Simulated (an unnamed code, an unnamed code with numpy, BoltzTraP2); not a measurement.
## KYSe2 (invented, chalcopyrite type): Seebeck coefficient, 300 K against p-type doping, fitted and tested on a withheld row

System: KYSe2 (invented, chalcopyrite type), 2 K, 2 Y and 4 Se in the cell, space group I-42d. Cell as run: a = 7.537, b = 7.537, c = 7.537 Å, angles 119.4, 119.4, 91.1°, 8 atoms. From the study “KYSe2 (invented, chalcopyrite type): band edges, effective masses and transport”.

Method: DFT PBE, scalar-relativistic, plane waves, PAW (unnamed code). Settings shared by all rows: cutoff 420 eV. Semilocal functionals usually give gaps that are too small, and light masses that are too light along with them. Spin–orbit coupling is left out, which can shift and split bands of the heavier elements. The structure was built on a prototype and is not known to exist; its stability against other structures was not tested.

Boltzmann transport in rigid bands with a constant relaxation time, without phonon drag. Mean of the diagonal.

Computed values, one withheld:

| p-type doping (cm⁻³) | Seebeck coefficient, 300 K (μV/K) |
| --- | --- |
| 1.000e17 | 882.7 |
| 1.000e18 | ? |
| 3.000e18 | 589.6 |
| 1.000e19 | 486.0 |
| 3.000e19 | 391.8 |
| 1.000e20 | 289.7 |
| 3.000e20 | 199.7 |
| 1.000e21 | 110.8 |

**Question.** Choose a law, fit it, and give the withheld Seebeck coefficient, 300 K (p-type doping = 1.000e18 cm⁻³).

**Law.** For a non-degenerate semiconductor the Seebeck coefficient moves by (k/e) ln 10 = 198 μV/K for each decade of carriers, a straight line in log10 n. Only rows with |S| over 200 μV/K (a picked bound, near the onset of degeneracy) and past any maximum of |S| are used. In symbols, S = c0 + c1 log10 n, with Seebeck coefficient, 300 K in μV/K.

**Fit.** Least squares on 5 rows: the means are 18.7908 for log10 n and 527.96 for the value; the sums about the means are Sxx = 5.28223 and Sxy = -1044.93. So c1 = Sxy/Sxx = -197.819 and c0 = 527.96 − c1 × 18.7908 = 4245.14.

| p-type doping (cm⁻³) | log10 n | computed | fit | computed − fit |
| --- | --- | --- | --- | --- |
| 1.000e17 | 17 | 882.7 | 882.22 | 0.48 |
| 3.000e18 | 18.477 | 589.6 | 590.04 | -0.44 |
| 1.000e19 | 19 | 486.0 | 486.58 | -0.58 |
| 3.000e19 | 19.477 | 391.8 | 392.22 | -0.42 |
| 1.000e20 | 20 | 289.7 | 288.76 | 0.94 |

The slope is -198 μV/K a decade, 100 % of the non-degenerate 198.

**Prediction.** At p-type doping = 1.000e18 cm⁻³, log10 n = 18, so the law predicts 684.40 μV/K. The computed value is 684.3 μV/K, 0.10 below the prediction (under 0.1 % of it). The row lies between fitted rows, so this is an interpolation. The miss is smaller than the rms residual of the fit, 0.60.

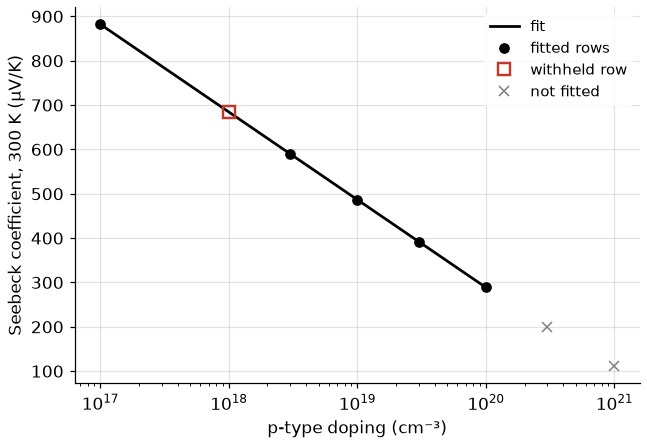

The rows, the fitted law and the withheld row.

Wall times in the study that this comes from, which may hold more runs than are used here (unnamed code, PBE, KYSe2, 8 atoms, k-mesh 4×4×4, cutoff 420 eV), all on 4 threads of AMD EPYC 9R45 (Zen 5), shared host:

| run | dense mesh | runs | wall time |
| --- | --- | --- | --- |
| SCF | – | 1 | 2.3 s |
| cell relaxation | – | 3 | 4.4 to 26 s each |
| SCF, dense-mesh levels and bands, from a saved state | 10×10×10 | 1 | 23 s |
| SCF and states at listed k-points, from a saved state | – | 3 | 4.8 to 18 s each |

[Hosts, paths, dates, database ids (printed as entryN), source tags and the programs' standing remarks are cut or masked in the printed files.]
